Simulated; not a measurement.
## Si₂H₄F₂: geometry relaxation (part 2 of 2)

Si₂H₄F₂; RKS PBE0-D4/def2-TZVP.

Geometry of the input (Å):
```
Si -0.7490  0.7369  -1.2068
Si 0.9892  -0.8062  -1.5303
F  -1.7598  0.6446  -2.4385
F  -1.6328  0.2952  0.0704
H  -0.4157  2.1646  -1.0326
H  1.0932  -1.7045  -0.3529
H  0.6702  -1.6222  -2.7334
H  2.2689  -0.0895  -1.7512
```

Trajectory as extended XYZ, continued
```
8
Properties=species:S:1:pos:R:3:forces:R:3 step=5 energy=-21248.61880
Si   -0.7778    0.7186   -1.2051    0.0278  -0.0192  -0.0227
Si    0.9718   -0.8149   -1.5381   -0.0139   0.0029   0.0006
F    -1.7054    0.7608   -2.4993    0.0082   0.0158  -0.0193
F    -1.6950    0.2334    0.0022   -0.0223  -0.0140   0.0337
H    -0.3653    2.1109   -0.9137   -0.0048   0.0125   0.0092
H     1.1856   -1.6031   -0.2963    0.0062   0.0100  -0.0090
H     0.6371   -1.7248   -2.6643    0.0037  -0.0013   0.0175
H     2.2132   -0.0621   -1.8607   -0.0049  -0.0067  -0.0099
8
Properties=species:S:1:pos:R:3:forces:R:3 step=6 energy=-21248.61300 accepted=F
Si   -0.7781    0.7137   -1.1982   -0.4134   0.0768  -0.1466
Si    0.9695   -0.8167   -1.5344    0.1686  -0.1723  -0.0757
F    -1.5949    0.9040   -2.5734    0.2765  -0.0807   0.5219
F    -1.8015    0.1399   -0.1030    0.2319   0.1423  -0.3252
H    -0.3657    2.0728   -0.7450   -0.0634  -0.1543  -0.0432
H     1.3102   -1.4855   -0.2322   -0.0472   0.1535  -0.2633
H     0.5588   -1.8513   -2.5453    0.0934   0.2169   0.2235
H     2.1658   -0.0580   -2.0438   -0.2462  -0.1822   0.1085
8
Properties=species:S:1:pos:R:3:forces:R:3 step=7 energy=-21248.62471
Si   -0.7749    0.7189   -1.2002   -0.0363  -0.0114   0.0021
Si    0.9679   -0.8148   -1.5392    0.0363  -0.0047   0.0110
F    -1.6429    0.8284   -2.5320    0.0005   0.0204   0.0012
F    -1.7452    0.1827   -0.0548    0.0130   0.0101  -0.0260
H    -0.3712    2.0956   -0.8262    0.0003  -0.0228   0.0075
H     1.2443   -1.5358   -0.2693    0.0089   0.0093  -0.0055
H     0.5994   -1.7872   -2.6008   -0.0122   0.0094   0.0183
H     2.1867   -0.0689   -1.9529   -0.0105  -0.0102  -0.0084
8
Properties=species:S:1:pos:R:3:forces:R:3 step=8 energy=-21248.62916
Si   -0.7787    0.7140   -1.2008   -0.1012   0.0683  -0.0187
Si    0.9685   -0.8132   -1.5350    0.0739  -0.0657  -0.0207
F    -1.5921    0.9019   -2.5640    0.0893  -0.0217   0.1737
F    -1.7971    0.1349   -0.1156    0.0646   0.0505  -0.1198
H    -0.3676    2.0679   -0.7439   -0.0468  -0.0822  -0.0203
H     1.3125   -1.4717   -0.2418   -0.0235   0.0519  -0.0845
H     0.5553   -1.8393   -2.5339    0.0313   0.0493   0.0706
H     2.1635   -0.0756   -2.0403   -0.0876  -0.0504   0.0197
8
Properties=species:S:1:pos:R:3:forces:R:3 step=9 energy=-21248.63115
Si   -0.7729    0.7179   -1.1935   -0.2393   0.0076  -0.0682
Si    0.9655   -0.8163   -1.5388    0.1187  -0.0683  -0.0033
F    -1.5348    0.9588   -2.5813    0.1027  -0.0243   0.2467
F    -1.8336    0.0982   -0.1680    0.1406   0.1051  -0.1768
H    -0.3839    2.0558   -0.6708   -0.0229  -0.1171  -0.0296
H     1.3543   -1.4146   -0.2261   -0.0143   0.0635  -0.1297
H     0.5358   -1.8958   -2.4779    0.0226   0.1201   0.1053
H     2.1336   -0.0851   -2.1189   -0.1081  -0.0866   0.0556
8
Properties=species:S:1:pos:R:3:forces:R:3 step=10 energy=-21248.63570
Si   -0.7776    0.7115   -1.1969   -0.2051   0.0688  -0.0104
Si    0.9717   -0.8120   -1.5325    0.0472  -0.0711  -0.0379
F    -1.5095    1.0017   -2.5904    0.1117  -0.0658   0.2264
F    -1.8673    0.0774   -0.2114    0.1584   0.0835  -0.1793
H    -0.3859    2.0279   -0.6296   -0.0309  -0.0703  -0.0196
H     1.4041   -1.3772   -0.2222   -0.0348   0.0435  -0.0779
H     0.5045   -1.9068   -2.4297    0.0453   0.0525   0.0655
H     2.1242   -0.1036   -2.1626   -0.0919  -0.0410   0.0332
8
Properties=species:S:1:pos:R:3:forces:R:3 step=11 energy=-21248.64146
Si   -0.7746    0.7139   -1.1947    0.0037   0.0003   0.0044
Si    0.9693   -0.8130   -1.5350   -0.0070   0.0070   0.0016
F    -1.4695    1.0427   -2.5902    0.0024   0.0095  -0.0058
F    -1.8874    0.0536   -0.2652   -0.0029  -0.0011  -0.0005
H    -0.3941    2.0065   -0.5773   -0.0039  -0.0072   0.0025
H     1.4334   -1.3273   -0.2202    0.0057   0.0033  -0.0003
H     0.4933   -1.9394   -2.3779    0.0022  -0.0086   0.0032
H     2.0937   -0.1181   -2.2149   -0.0002  -0.0032  -0.0051
8
Properties=species:S:1:pos:R:3:forces:R:3 step=12 energy=-21248.63990 accepted=F
Si   -0.7777    0.7146   -1.1919   -0.1282   0.0608  -0.0771
Si    0.9560   -0.8068   -1.5380    0.2342  -0.2109  -0.0375
F    -1.4391    1.0937   -2.5928    0.0209  -0.0188   0.0489
F    -1.9148    0.0390   -0.3043    0.0003  -0.0125  -0.0063
H    -0.4030    1.9836   -0.5307    0.0281   0.0285   0.0273
H     1.4666   -1.2827   -0.2218   -0.0425   0.0409  -0.0249
H     0.5011   -1.9821   -2.3336   -0.0377   0.0923   0.0458
H     2.0751   -0.1403   -2.2623   -0.0751   0.0197   0.0239
8
Properties=species:S:1:pos:R:3:forces:R:3 step=13 energy=-21248.64235
Si   -0.7745    0.7128   -1.1946   -0.0132   0.0044  -0.0080
Si    0.9679   -0.8133   -1.5355    0.0109  -0.0109  -0.0031
F    -1.4525    1.0662   -2.5928    0.0063   0.0035   0.0041
F    -1.9001    0.0434   -0.2874   -0.0044  -0.0023  -0.0004
H    -0.3959    1.9937   -0.5537   -0.0001   0.0031   0.0064
H     1.4501   -1.3041   -0.2174    0.0020   0.0055  -0.0115
H     0.4878   -1.9567   -2.3545    0.0063   0.0073   0.0114
H     2.0813   -0.1231   -2.2395   -0.0078  -0.0105   0.0010
8
Properties=species:S:1:pos:R:3:forces:R:3 step=14 energy=-21248.64307
Si   -0.7758    0.7124   -1.1925   -0.0910   0.0148  -0.0262
Si    0.9665   -0.8124   -1.5354    0.0590  -0.0607  -0.0110
F    -1.3939    1.1403   -2.6005    0.0367  -0.0213   0.0916
F    -1.9447    0.0086   -0.3647    0.0664   0.0465  -0.0458
H    -0.4104    1.9575   -0.4726   -0.0202  -0.0308  -0.0192
H     1.5124   -1.2311   -0.2135   -0.0248   0.0191  -0.0597
H     0.4654   -2.0053   -2.2729    0.0218   0.0588   0.0364
H     2.0446   -0.1511   -2.3231   -0.0478  -0.0264   0.0339
8
Properties=species:S:1:pos:R:3:forces:R:3 step=15 energy=-21248.64372
Si   -0.7756    0.7126   -1.1932   -0.0171   0.0044   0.0012
Si    0.9672   -0.8128   -1.5355    0.0213  -0.0225  -0.0021
F    -1.4018    1.1312   -2.5975    0.0077   0.0017   0.0044
F    -1.9381    0.0141   -0.3564    0.0081   0.0037  -0.0008
H    -0.4102    1.9614   -0.4833   -0.0041  -0.0052  -0.0032
H     1.5048   -1.2405   -0.2163   -0.0072   0.0068  -0.0131
H     0.4692   -1.9979   -2.2817    0.0027   0.0150   0.0085
H     2.0486   -0.1494   -2.3114   -0.0114  -0.0040   0.0051
8
Properties=species:S:1:pos:R:3:forces:R:3 step=16 energy=-21248.64370 accepted=F
Si   -0.7754    0.7113   -1.1920    0.0304   0.0068  -0.0022
Si    0.9696   -0.8143   -1.5362   -0.0305   0.0267   0.0121
F    -1.3935    1.1347   -2.5977   -0.0110   0.0044  -0.0138
F    -1.9406    0.0120   -0.3610   -0.0101  -0.0095   0.0063
H    -0.4138    1.9587   -0.4779    0.0001  -0.0056   0.0005
H     1.5076   -1.2337   -0.2163    0.0112  -0.0098   0.0027
H     0.4650   -1.9987   -2.2760    0.0043  -0.0109  -0.0032
H     2.0453   -0.1511   -2.3182    0.0055  -0.0021  -0.0026
8
Properties=species:S:1:pos:R:3:forces:R:3 step=17 energy=-21248.64377
Si   -0.7756    0.7125   -1.1930   -0.0053   0.0011   0.0002
Si    0.9677   -0.8132   -1.5353    0.0064  -0.0068  -0.0007
F    -1.3982    1.1338   -2.5979    0.0027   0.0009   0.0015
F    -1.9392    0.0128   -0.3591    0.0023   0.0011  -0.0004
H    -0.4121    1.9600   -0.4805   -0.0015  -0.0015  -0.0006
H     1.5073   -1.2378   -0.2167   -0.0019   0.0022  -0.0037
H     0.4677   -1.9986   -2.2782    0.0007   0.0042   0.0028
H     2.0465   -0.1506   -2.3147   -0.0034  -0.0013   0.0010
8
Properties=species:S:1:pos:R:3:forces:R:3 step=18 energy=-21248.64379
Si   -0.7756    0.7123   -1.1926   -0.0005   0.0009  -0.0008
Si    0.9680   -0.8135   -1.5353   -0.0005   0.0013   0.0005
F    -1.3921    1.1400   -2.5983   -0.0002  -0.0008   0.0010
F    -1.9424    0.0101   -0.3655   -0.0002  -0.0002  -0.0011
H    -0.4147    1.9569   -0.4739    0.0009  -0.0005   0.0003
H     1.5127   -1.2318   -0.2171    0.0006  -0.0002   0.0005
H     0.4656   -2.0020   -2.2709   -0.0004  -0.0003  -0.0001
H     2.0427   -0.1532   -2.3217    0.0002  -0.0002  -0.0004
```

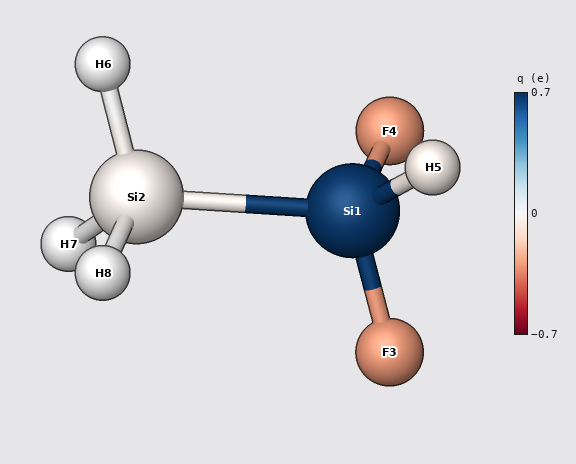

Fig. 1: Mulliken charges, as the colour of each atom (ball-and-stick view, seen at a tilt; atoms are numbered from 1 in the order of the input; Mulliken charges depend strongly on the basis). By element: Si −0.03 to +0.67, F −0.30 and H −0.04 to +0.01 e.

Key numbers

| quantity | value |
| --- | --- |
| outcome | converged |
| total energy | −21248.6438 eV |
| mean-field energy | −21248.5163 eV |
| dispersion energy | −0.1275 eV |
| SCF solution under orbital rotations | stable |
| largest force (length of the vector) at the end | 0.001 eV/Å |
| dipole moment | 1.67 D |
| hardware | 4 CPU threads and a GPU, shared host |
| wall time | 13 s (CPU time 19 s) |
| peak memory | 0.82 GiB |

Hardware: one NVIDIA H100 GPU, with 4 threads of AMD EPYC 7R13. The machine and GPU were shared, and the program was a development build.
